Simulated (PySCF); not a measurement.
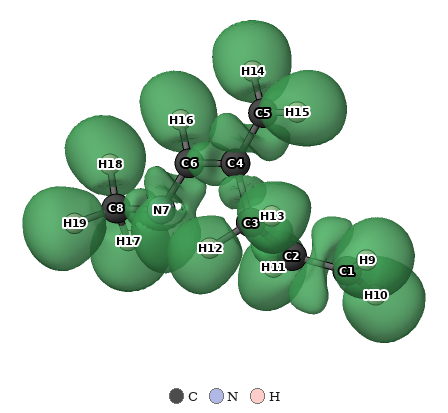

The picture shows: C7H11N. Isosurface of the electron localisation function at 0.75 (green), seen at a tilt. Core shells and regions of very low density are left out.

Geometry: GFN2-xTB.

Method: PBE0/def2-SVPD, SCF density, gas phase (PySCF 2.14.0).

```yaml
atoms:
  - { symbol: C, position_ang: [-2.9371, -0.9024, -0.3476] }
  - { symbol: C, position_ang: [-1.6241, -0.7986, -0.4172] }
  - { symbol: C, position_ang: [-0.8970, 0.4032, -0.9411] }
  - { symbol: C, position_ang: [-0.0788, 1.0155, 0.1644] }
  - { symbol: C, position_ang: [-0.5015, 2.0633, 0.8699] }
  - { symbol: C, position_ang: [1.2023, 0.3938, 0.4634] }
  - { symbol: N, position_ang: [1.6456, -0.5713, -0.2171] }
  - { symbol: C, position_ang: [2.9046, -1.1595, 0.0934] }
  - { symbol: H, position_ang: [-3.5887, -0.1118, -0.6836] }
  - { symbol: H, position_ang: [-3.4216, -1.7830, 0.0390] }
  - { symbol: H, position_ang: [-0.9845, -1.5992, -0.0726] }
  - { symbol: H, position_ang: [-0.2177, 0.0838, -1.7337] }
  - { symbol: H, position_ang: [-1.6090, 1.1308, -1.3319] }
  - { symbol: H, position_ang: [0.0813, 2.4804, 1.6747] }
  - { symbol: H, position_ang: [-1.4440, 2.5409, 0.6642] }
  - { symbol: H, position_ang: [1.7596, 0.8240, 1.3114] }
  - { symbol: H, position_ang: [2.7471, -2.2219, 0.2880] }
  - { symbol: H, position_ang: [3.4082, -0.6989, 0.9558] }
  - { symbol: H, position_ang: [3.5452, -1.0797, -0.7868] }
```

**Describe the localisation domains.**

The surface consists of five regions between bonded C–C atoms (shared pairs), eleven regions around hydrogen nuclei and one region on N in which the atom's valence shell and bonds are merged.

Values along some short contacts:
C–N (1.26 Å): the ELF peaks at about 0.90 between the atoms (a short, multiple covalent bond). C–C (1.32 Å): the ELF peaks at about 0.90 between the atoms: a multiple bond.

Run time: the TDDFT PBE0/def2-SVPD run behind this (19 atoms in its input) took 2.2 min of wall time on one thread of Intel Xeon at 2.5 GHz, with a peak memory of 1 GiB. The host was shared, so the time is rough.
